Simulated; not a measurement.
# AlSiH4OF2: geometry relaxation (part 1 of 2)

The run: geometry relaxation of AlSiH4OF2, multiplicity 2. Method and program: UKS PBE/def2-SVP.

The input holds or restrains some coordinates. It belongs to a series of runs on one base structure; here: pulled along the bonds that form and break, towards end B. Figures and captions count atoms from 1; the log counts them from 0 in places.

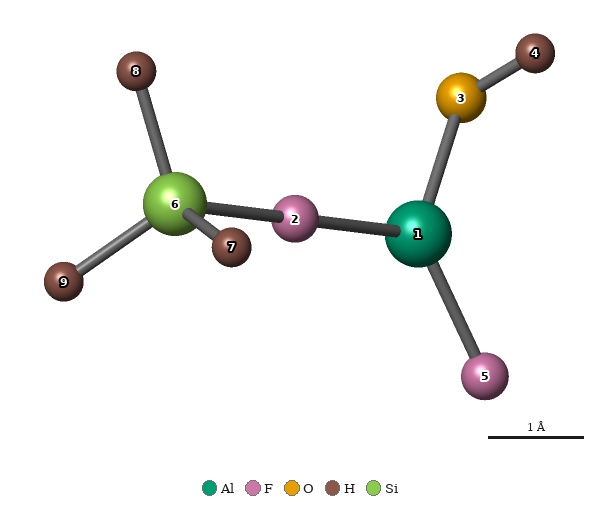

The input geometry (ball-and-stick view, seen at a tilt; atoms are numbered from 1 in the order of the input). Sticks mark near contacts.

Input file:
```yaml
crystal:
  periodic: [false, false, false]
  atoms:
    - { symbol: Al, position_ang: [0.0, 0.0, 0.0] }
    - { symbol: F, position_ang: [0.0, 0.0, 1.94] }
    - { symbol: O, position_ang: [1.5415, 0.0, -0.89] }
    - { symbol: H, position_ang: [1.8414, -0.9519, -1.0449] }
    - { symbol: F, position_ang: [-1.4635, 0.0, -0.845] }
    - { symbol: Si, position_ang: [0.0, 0.0, 3.83] }
    - { symbol: H, position_ang: [-0.7436, -1.1581, 4.3174] }
    - { symbol: H, position_ang: [1.3747, -0.0649, 4.3174] }
    - { symbol: H, position_ang: [-0.6311, 1.223, 4.3174] }
magnetization:
  spin_polarized: true
  initial_magnetization: 1
basis:
  gaussian: { orbitals: def2-SVP }
hamiltonian:
  xc: pbe
relax:
  f_tol: 0.15
  max_steps: 25
  restrain:
    - { distance: [1, 5], at: 1.59, k: 30.0 }
    - { distance: [0, 1], at: 2.89, k: 30.0 }
```

Run on 4 threads of Arm Neoverse V2, 24 GiB of memory available, shared host.

Launch command:
```bash
dft run input.yaml --threads 4 --pin off --max-ram 5120MiB --backend cpu --events-out ev --progress --plain --runs-dir out
```

What the program printed:
```
The last accepted step is kept in [file] (removed where the run ends without a failure and the disk answers)
Engine: dft, aarch64-unknown-linux-gnu
Functional definition: PBE
  parameter kappa = 0.804
  parameter beta = 0.06672455060314922
  exchange = pbe_x(kappa = kappa, mu = beta*pi^2/3)
  correlation = pbe_c(beta = beta)
1060 factors; their error is unknown
mean field evaluation 1: about -21987.6888 eV, gradient 5.2e1 eV
mean field evaluation 2: about -21865.5284 eV, gradient 1.4e2 eV
mean field evaluation 4: about -21996.7146 eV, gradient 1.1e1 eV
mean field evaluation 8: about -21997.2805 eV, gradient 5.7e-1 eV
mean field evaluation 16: about -21997.2146 eV, gradient 2.4e-4 eV
mean field -21997.21463774 eV, -808.3827276894 hartree, gradient 6.9e-5 eV, S^2 0.752084; 0 other end points of the search recorded, 0 dependent functions left out
the calculation of the forces begins
reference -21997.21468877 eV, -808.3827295648 hartree; 29, 28 occupied and 69, 70 virtual orbitals, 1060 factors
relax step   1: F+E_penalty+E_count = -21997.21463774 eV  Δ(F+E_penalty+E_count) = +0.000e0 eV  max|allowed force component| = 1.372e0 eV/Å  E_restraint = 14.88750000 eV  max|allowed force component, restraints' pulls added| = 3.777e1 eV/Å  Δτ_max = 0.0000 Å  (33 SCF iters, accepted)
  distance F 1 - Si 5 = 1.8900 Å
  distance Al 0 - F 1 = 1.9400 Å
these checks for a lower state are left out or cut short: starts, cluster_reference, orbital_swaps, neighbouring_geometries, increment
1060 factors; their error is unknown
mean field -21997.38159016 eV, -808.3888630776 hartree, gradient 2.0e-5 eV, S^2 0.751817; 0 other end points of the search recorded, 0 dependent functions left out
[... from here on the field's lines of each further geometry are left out, up to the last ...]
relax step   2: F+E_penalty+E_count = -21997.38159016 eV  Δ(F+E_penalty+E_count) = -1.670e-1 eV  max|allowed force component| = 7.038e-1 eV/Å  E_restraint = 5.62871963 eV  max|allowed force component, restraints' pulls added| = 2.250e1 eV/Å  Δτ_max = 0.1948 Å  (37 SCF iters, accepted)
relax step   3: F+E_penalty+E_count = -21997.13939989 eV  Δ(F+E_penalty+E_count) = +2.422e-1 eV  max|allowed force component| = 4.035e0 eV/Å  E_restraint = 0.83050256 eV  max|allowed force component, restraints' pulls added| = 5.736e0 eV/Å  Δτ_max = 0.1949 Å  (36 SCF iters, accepted)
relax step   4: F+E_penalty+E_count = -21997.42506950 eV  Δ(F+E_penalty+E_count) = -2.857e-1 eV  max|allowed force component| = 1.333e0 eV/Å  E_restraint = 0.01451819 eV  max|allowed force component, restraints' pulls added| = 1.330e0 eV/Å  Δτ_max = 0.1920 Å  (32 SCF iters, accepted)
relax step   5: F+E_penalty+E_count = -21997.57503161 eV  Δ(F+E_penalty+E_count) = -1.500e-1 eV  max|allowed force component| = 1.066e0 eV/Å  E_restraint = 0.01631515 eV  max|allowed force component, restraints' pulls added| = 7.124e-1 eV/Å  Δτ_max = 0.2000 Å  (35 SCF iters, accepted)
relax step   6: F+E_penalty+E_count = -21997.66864989 eV  Δ(F+E_penalty+E_count) = -9.362e-2 eV  max|allowed force component| = 1.222e0 eV/Å  E_restraint = 0.01532389 eV  max|allowed force component, restraints' pulls added| = 8.000e-1 eV/Å  Δτ_max = 0.2000 Å  (36 SCF iters, accepted)
relax step   7: F+E_penalty+E_count = -21997.69026798 eV  Δ(F+E_penalty+E_count) = -2.162e-2 eV  max|allowed force component| = 1.501e0 eV/Å  E_restraint = 0.01496920 eV  max|allowed force component, restraints' pulls added| = 1.375e0 eV/Å  Δτ_max = 0.1943 Å  (36 SCF iters, accepted)
relax step   8: F+E_penalty+E_count = -21997.80381833 eV  Δ(F+E_penalty+E_count) = -1.136e-1 eV  max|allowed force component| = 1.124e0 eV/Å  E_restraint = 0.01785355 eV  max|allowed force component, restraints' pulls added| = 1.984e-1 eV/Å  Δτ_max = 0.2000 Å  (35 SCF iters, accepted)
relax step   9: F+E_penalty+E_count = -21997.80849853 eV  Δ(F+E_penalty+E_count) = -4.680e-3 eV  max|allowed force component| = 1.141e0 eV/Å  E_restraint = 0.01708529 eV  max|allowed force component, restraints' pulls added| = 1.838e-1 eV/Å  Δτ_max = 0.0219 Å  (30 SCF iters, accepted)
relax step  10: F+E_penalty+E_count = -21997.81292268 eV  Δ(F+E_penalty+E_count) = -4.424e-3 eV  max|allowed force component| = 1.163e0 eV/Å  E_restraint = 0.01613793 eV  max|allowed force component, restraints' pulls added| = 3.852e-1 eV/Å  Δτ_max = 0.0283 Å  (31 SCF iters, accepted)
relax step  11: F+E_penalty+E_count = -21997.82393099 eV  Δ(F+E_penalty+E_count) = -1.101e-2 eV  max|allowed force component| = 1.139e0 eV/Å  E_restraint = 0.01630776 eV  max|allowed force component, restraints' pulls added| = 4.983e-1 eV/Å  Δτ_max = 0.1217 Å  (30 SCF iters, accepted)
relax step  12: F+E_penalty+E_count = -21997.82681300 eV  Δ(F+E_penalty+E_count) = -2.882e-3 eV  max|allowed force component| = 1.106e0 eV/Å  E_restraint = 0.01705237 eV  max|allowed force component, restraints' pulls added| = 6.706e-1 eV/Å  Δτ_max = 0.1738 Å  (31 SCF iters, accepted)
relax step  13: F+E_penalty+E_count = -21997.83086204 eV  Δ(F+E_penalty+E_count) = -4.049e-3 eV  max|allowed force component| = 1.167e0 eV/Å  E_restraint = 0.01604338 eV  max|allowed force component, restraints' pulls added| = 1.895e-1 eV/Å  Δτ_max = 0.0538 Å  (30 SCF iters, accepted)
relax step  14: F+E_penalty+E_count = -21997.83783569 eV  Δ(F+E_penalty+E_count) = -6.974e-3 eV  max|allowed force component| = 1.146e0 eV/Å  E_restraint = 0.01660905 eV  max|allowed force component, restraints' pulls added| = 6.922e-2 eV/Å  Δτ_max = 0.2000 Å  (30 SCF iters, accepted)
relax step  15: F+E_penalty+E_count = -21997.85079935 eV  Δ(F+E_penalty+E_count) = -1.296e-2 eV  max|allowed force component| = 7.296e-1 eV/Å  E_restraint = 0.03066622 eV  max|allowed force component, restraints' pulls added| = 5.966e-1 eV/Å  Δτ_max = 0.1939 Å  (30 SCF iters, rejected (line search))
relax step  16: F+E_penalty+E_count = -21997.84255816 eV  Δ(F+E_penalty+E_count) = -4.722e-3 eV  max|allowed force component| = 1.102e0 eV/Å  E_restraint = 0.01763827 eV  max|allowed force component, restraints' pulls added| = 5.085e-2 eV/Å  Δτ_max = 0.0940 Å  (29 SCF iters, accepted)
relax step  17: F+E_penalty+E_count = -21997.85042392 eV  Δ(F+E_penalty+E_count) = -7.866e-3 eV  max|allowed force component| = 9.923e-1 eV/Å  E_restraint = 0.02074312 eV  max|allowed force component, restraints' pulls added| = 1.948e-1 eV/Å  Δτ_max = 0.0971 Å  (29 SCF iters, accepted)
relax step  18: F+E_penalty+E_count = -21997.86188117 eV  Δ(F+E_penalty+E_count) = -1.146e-2 eV  max|allowed force component| = 8.562e-1 eV/Å  E_restraint = 0.02523217 eV  max|allowed force component, restraints' pulls added| = 3.821e-1 eV/Å  Δτ_max = 0.1463 Å  (30 SCF iters, accepted)
relax step  19: F+E_penalty+E_count = -21997.87818649 eV  Δ(F+E_penalty+E_count) = -1.631e-2 eV  max|allowed force component| = 7.805e-1 eV/Å  E_restraint = 0.02844400 eV  max|allowed force component, restraints' pulls added| = 4.924e-1 eV/Å  Δτ_max = 0.1950 Å  (31 SCF iters, accepted)
relax step  20: F+E_penalty+E_count = -21997.89917210 eV  Δ(F+E_penalty+E_count) = -2.099e-2 eV  max|allowed force component| = 7.552e-1 eV/Å  E_restraint = 0.02882598 eV  max|allowed force component, restraints' pulls added| = 4.843e-1 eV/Å  Δτ_max = 0.1950 Å  (31 SCF iters, accepted)
relax step  21: F+E_penalty+E_count = -21997.92439931 eV  Δ(F+E_penalty+E_count) = -2.523e-2 eV  max|allowed force component| = 7.441e-1 eV/Å  E_restraint = 0.03110249 eV  max|allowed force component, restraints' pulls added| = 5.161e-1 eV/Å  Δτ_max = 0.1934 Å  (30 SCF iters, accepted)
relax step  22: F+E_penalty+E_count = -21997.94383518 eV  Δ(F+E_penalty+E_count) = -1.944e-2 eV  max|allowed force component| = 7.509e-1 eV/Å  E_restraint = 0.02899652 eV  max|allowed force component, restraints' pulls added| = 4.007e-1 eV/Å  Δτ_max = 0.1982 Å  (31 SCF iters, accepted)
relax step  23: F+E_penalty+E_count = -21997.95616124 eV  Δ(F+E_penalty+E_count) = -1.233e-2 eV  max|allowed force component| = 8.130e-1 eV/Å  E_restraint = 0.02801230 eV  max|allowed force component, restraints' pulls added| = 3.016e-1 eV/Å  Δτ_max = 0.1914 Å  (31 SCF iters, accepted)
the calculation of the forces begins
reference -21997.95563082 eV, -808.4099586827 hartree; 29, 28 occupied and 69, 70 virtual orbitals, 1060 factors
relax step  24: F+E_penalty+E_count = -21997.95558429 eV  Δ(F+E_penalty+E_count) = +5.769e-4 eV  max|allowed force component| = 9.802e-1 eV/Å  E_restraint = 0.01731271 eV  max|allowed force component, restraints' pulls added| = 1.487e-1 eV/Å  Δτ_max = 0.0905 Å  (31 SCF iters, accepted)
  distance F 1 - Si 5 = 1.6230 Å
  distance Al 0 - F 1 = 2.8818 Å
1060 factors; their error is unknown
mean field evaluation 192: about -21997.2352 eV, gradient 1.6e1 eV
```

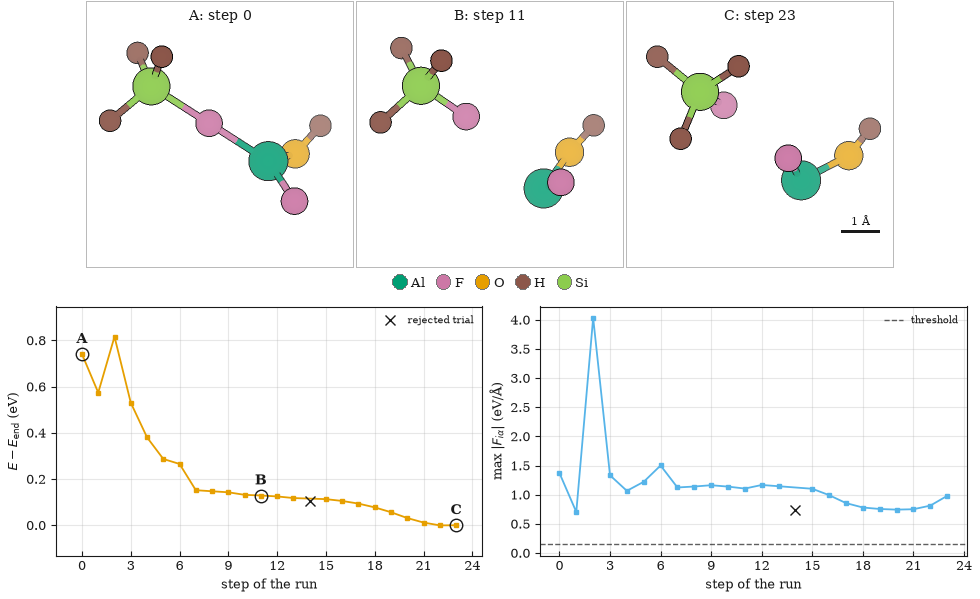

Frames of the restrained relaxation (ball-and-stick view, seen at a tilt) above the curves, on which the letters mark them (the first geometry is step 0 here and step 1 in the log).

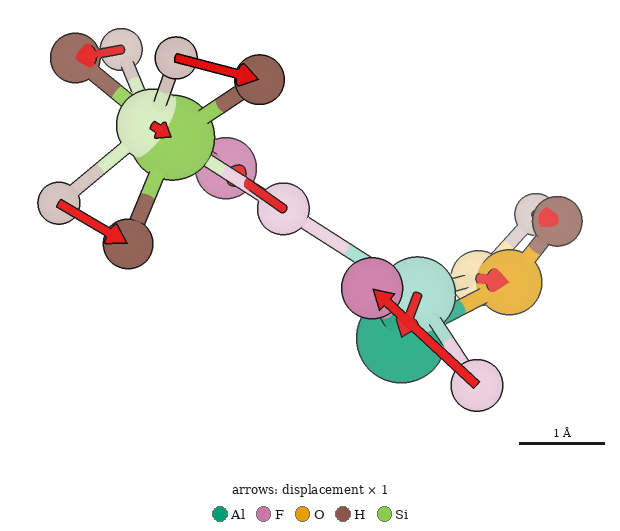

Start (faint) and end (solid) with the displacements as red arrows, at true length (ball-and-stick view, seen at a tilt). The two geometries are laid on each other by the best rigid fit. The largest move after the best rigid fit is that of F5, 1.68 Å. By element the largest moves are F 1.68 Å, H 1.11 Å, Al 0.66 Å, O 0.48 Å, Si 0.29 Å. Among the contacts that change: Al1–F2 1.940 → 2.882 Å, F2–Si6 1.890 → 1.623 Å, Al1–O3 1.780 → 1.711 Å, O3–H4 1.010 → 0.971 Å. Bonds break: Al1–F2 (1.94 → 2.88 Å). Among the angles that change: Al1–O3–H4 109.5° → 122.0°, F2–Si6–H8 109.5° → 105.9°, H7–Si6–H9 109.4° → 112.3°. After 23 geometry steps the energy has fallen by 0.741 eV. The largest force component goes from 1.4 to 0.98 eV/Å. The line search rejected the trial step at point 14 (counted from 0) and went back. (Atoms are counted from 1 in the order of the input.)

```
mean field -21997.95558429 eV, -808.4099569728 hartree, gradient 2.4e-5 eV, S^2 0.751312; 1 other end points of the search recorded, 0 dependent functions left out
the calculation of the forces begins
reference -21997.95563082 eV, -808.4099586827 hartree; 29, 28 occupied and 69, 70 virtual orbitals, 1060 factors
Total energy: -21997.95563082 eV, -808.4099586827 hartree
Atom 0 at     0.124883     0.662765    -0.187636 Å, force    -0.002117     0.124187     0.343042 eV/Å
Atom 1 at     1.189671     0.374936     2.474740 Å, force     0.749044     0.321978    -0.980165 eV/Å
Atom 2 at     1.221611    -0.237415    -1.143951 Å, force     0.116104    -0.011600    -0.145546 eV/Å
Atom 3 at     1.207533    -1.207916    -1.166484 Å, force     0.010598    -0.117462     0.005690 eV/Å
Atom 4 at    -1.038500    -0.109835     0.782446 Å, force    -0.033630    -0.017168     0.014666 eV/Å
Atom 5 at     0.036357    -0.026035     3.543912 Å, force    -0.836993    -0.295336     0.720165 eV/Å
Atom 6 at    -0.468008    -1.401735     3.247054 Å, force    -0.000990    -0.023565     0.008682 eV/Å
Atom 7 at     0.697564    -0.005901     4.889981 Å, force     0.019656     0.001974     0.031917 eV/Å
Atom 8 at    -1.051710     0.999237     3.502237 Å, force    -0.021673     0.016992     0.001549 eV/Å
Dipole moment:    -0.077367    -0.133161     0.100530 e Å
```

Trajectory as extended XYZ (Å, eV, eV/Å), 24 frames, from step=1 to step=24:
```
9
Properties=species:S:1:pos:R:3:forces:R:3 step=1 energy=-21997.21464
Al    0.0000    0.0000    0.0000    0.7708   0.0316  -0.4923
F     0.0000    0.0000    1.9400   -0.0526   0.0102   0.2693
O     1.5415    0.0000   -0.8900   -0.4556  -1.3722   0.3911
H     1.8414   -0.9519   -1.0449   -0.2897   1.3116   0.1348
F    -1.4635    0.0000   -0.8450    0.0287   0.0162   0.1925
Si    0.0000    0.0000    3.8300   -0.0034   0.0080  -0.5558
H    -0.7436   -1.1581    4.3174   -0.4020  -0.6272   0.0211
H     1.3747   -0.0649    4.3174    0.7435  -0.0362   0.0238
H    -0.6311    1.2230    4.3174   -0.3398   0.6581   0.0155
9
Properties=species:S:1:pos:R:3:forces:R:3 step=2 energy=-21997.38159
Al    0.0056    0.0021   -0.1563    0.4521   0.1388   0.4465
F     0.0002    0.0003    2.1348   -0.0115  -0.0085   0.6771
O     1.5631   -0.0076   -0.9175    0.1177  -0.6498  -0.1818
H     1.8455   -0.9472   -1.0475    0.0771   0.5105  -0.0539
F    -1.4949    0.0005   -0.8790   -0.6284   0.0000  -0.4164
Si   -0.0001    0.0001    3.8534   -0.0098   0.0141  -0.7038
H    -0.7514   -1.1702    4.3182   -0.3123  -0.4906   0.0769
H     1.3891   -0.0656    4.3182    0.5805  -0.0297   0.0778
H    -0.6377    1.2358    4.3181   -0.2655   0.5152   0.0777
9
Properties=species:S:1:pos:R:3:forces:R:3 step=3 energy=-21997.13940
Al    0.0098    0.0095   -0.3283   -0.0171   0.2633   1.2236
F    -0.0018   -0.0010    2.3297   -0.0043  -0.0134  -4.0349
O     1.5878   -0.0143   -0.9438    0.7388  -0.1213  -0.6158
H     1.8544   -0.9466   -1.0523    0.3855  -0.1172  -0.1589
F    -1.5307    0.0000   -0.9106   -1.0960  -0.0210  -0.7361
Si   -0.0003    0.0004    3.8802   -0.0058   0.0090   3.4590
H    -0.7580   -1.1807    4.3225   -0.2647  -0.4165   0.2900
H     1.4016   -0.0662    4.3223    0.4906  -0.0249   0.2833
H    -0.6434    1.2471    4.3225   -0.2270   0.4419   0.2898
```

Cost: the PBE/def2-SVP relaxation behind this (9 atoms in its input) needed 32 s (wall time) on 4 threads of Arm Neoverse V2. The machine was shared with other jobs. The program was a development build.
